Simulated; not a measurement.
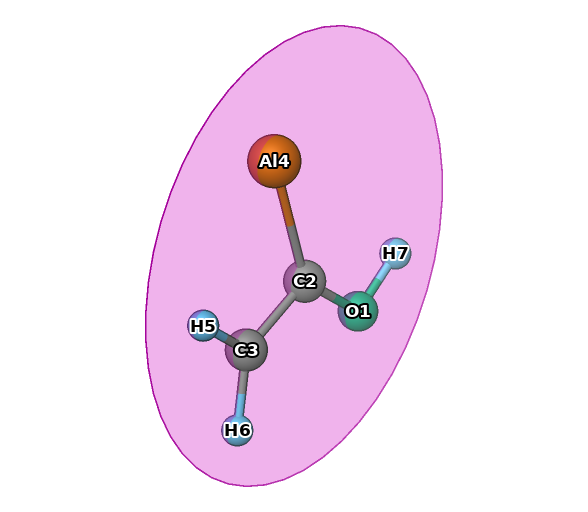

A disc through the centre of mass is drawn in. Depth is shown by fading: the farther an atom, the more it takes the colour of the background. The geometry was computed by an optimisation with PBE0-D4/def2-TZVP. No frequency run is at hand to confirm it as a minimum.

Question: Is the plane of the disc a mirror plane of the structure?

Answer: Yes. The reflection leaves O1, C2, C3, Al4, H5, H6, H7 in place. The point group is Cs.

The PBE0-D4/def2-TZVP run behind this (7 atoms in its input) took 16 s of wall time on 2 threads of Intel Xeon 6975P-C. The host was shared, and the program was a development build.
